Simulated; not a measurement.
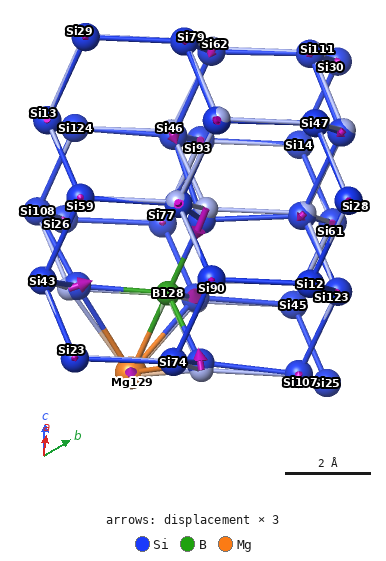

A relaxation of a defect cell of composition Si127BMg (cell charge −1). The starting structure is drawn faded, the final one solid; purple arrows show the displacements, magnified 3 times.

A ball-and-stick model of the atoms within 5.8 Å of the atom that moves most (axes of the cell of the calculation (origin shifted)), seen from a free direction.

The atoms of the start lie slightly off their symmetric places, so part of the fall in energy undoes that.

The calculation used DFT, PBEsol, PAW, plane waves. (plane-wave cutoff 420 eV; k-point mesh 1 × 1 × 1; mesh shifted by (0.25, 0.25, 0.25); collinear spin; atoms relaxed in a fixed cell; force threshold 0.03 eV/Å; at most 80 steps)

**Atoms of which element are displaced furthest, and by how much?**

Silicon: up to 0.30 Å, against 0.10 Å for magnesium.

**Describe the change and its energy.**

After 5 geometry steps the energy has fallen by 2.364 eV per cell of the calculation. Largest force component: 1.9 eV/Å at the start, 0.0042 eV/Å at the end. The atom that moves furthest is a Si atom (0.30 Å along [−1 −1 −1]). Largest moves by element: Si 0.30 Å, Mg 0.10 Å, B 0.03 Å. The lattice vectors keep their values. Some distances before and after: B–Si 2.399 → 2.085 Å, B–Si 2.382 → 2.171 Å, B–Si 2.342 → 2.171 Å, B–Si 2.307 → 2.171 Å. Bond angles that change, for instance: Si–Si–Si 107.6° → 115.1°, Si–Si–Si 110.7° → 104.0°, Si–Si–Si 110.0° → 104.0°. The program noted that the starting moments weren't kept. The run took 9.5 s on 1 × NVIDIA GB200 with 8 threads of Arm Neoverse-V2, peak memory 2.6 GiB.

Limits of the set-up: the cell is charged, on a uniform background, and energies carry no finite-size correction.
